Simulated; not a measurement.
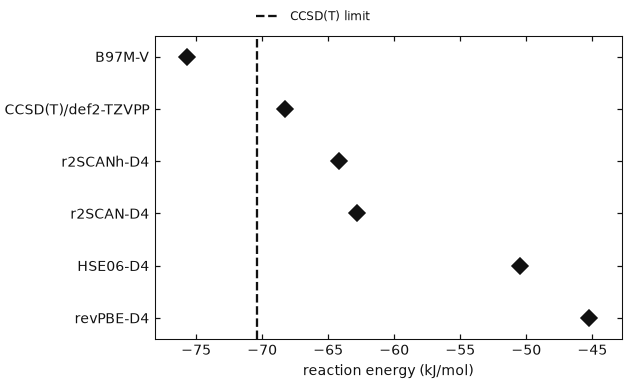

Electronic reaction energy of AlSi₂NH₈O ([NH2][Al]([SiH3])[SiH2]O) + BH₃O (BO) → BSiH₅O (BO[SiH3]) + AlSiNH₆O ([NH2][AlH][SiH2]O) (SMILES in brackets) at several levels (functionals in def2-TZVPP unless a basis is named), isolated molecules at PBE0-D4 triple-zeta geometries, minima by their frequencies, no zero-point or thermal terms. The line is frozen-core CCSD(T) at the basis limit (MP2 extrapolated from triple and quadruple zeta, plus CCSD(T) less MP2 in a smaller set). The distance of CCSD(T)/def2-TZVPP to the limit includes basis error.

Q: What range do the values span, the line included?

A: From −75.7 kJ/mol (B97M-V) to −45.2 kJ/mol (revPBE-D4).

Q: Give the values.

A:
```
             level  kJ/mol  less CCSD(T) limit
            B97M-V   −75.7                −5.3
CCSD(T)/def2-TZVPP   −68.3                 2.1
        r2SCANh-D4   −64.2                 6.2
         r2SCAN-D4   −62.8                 7.6
          HSE06-D4   −50.5                19.9
         revPBE-D4   −45.2                25.2
     CCSD(T) limit   −70.4                 0.0
```

Note: one conformer of each flexible molecule.
